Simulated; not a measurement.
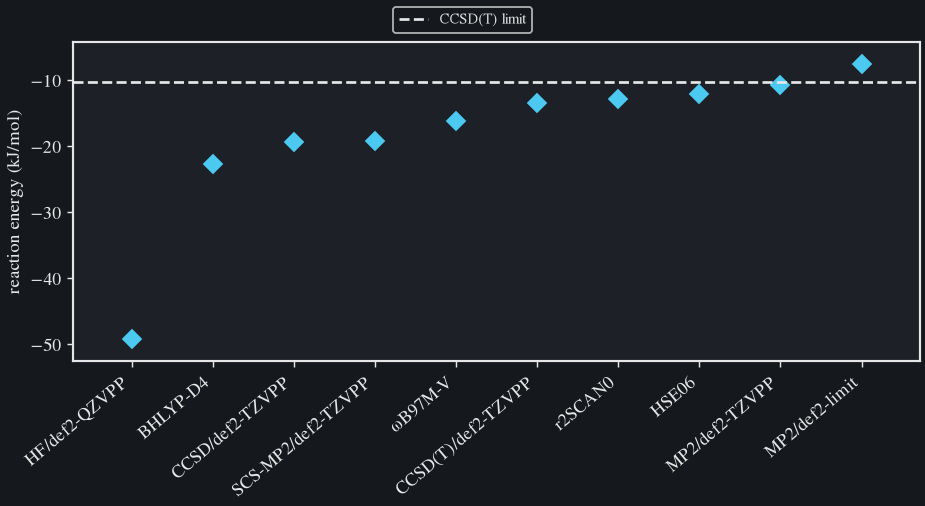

Electronic reaction energy of B₂GeH₆ (B[BH][GeH3]) + H₂ ([H][H]) → B₂H₄ (BB) + GeH₄ ([GeH4]) (SMILES in brackets) at several levels (functionals in def2-TZVPP unless a basis is named), isolated molecules at PBE0-D4 triple-zeta geometries, minima by their frequencies, no zero-point or thermal terms. The line is frozen-core CCSD(T) at the basis limit (MP2 extrapolated from triple and quadruple zeta, plus CCSD(T) less MP2 in a smaller set). No dispersion term is added to r2SCAN0 and HSE06. The distance of CCSD/def2-TZVPP, SCS-MP2/def2-TZVPP, CCSD(T)/def2-TZVPP and MP2/def2-TZVPP to the limit includes basis error.

Q: What do zero-point energy and temperature add?

A: Zero-point change 9.9 kJ/mol; at 298.15 K and 1 bar the CCSD(T) limit plus thermal terms gives an enthalpy of reaction of −4.8 and a free energy of −2.5 kJ/mol (harmonic PBE0-D4 modes, ideal gas).

Q: What range do the values span, the line included?

A: From −49.2 kJ/mol (HF/def2-QZVPP) to −7.6 kJ/mol (MP2/def2-limit).

Known limits of this run: no scalar relativity up to krypton; outer-core shells are correlated without core-valence functions, which makes the correlated values less sure.
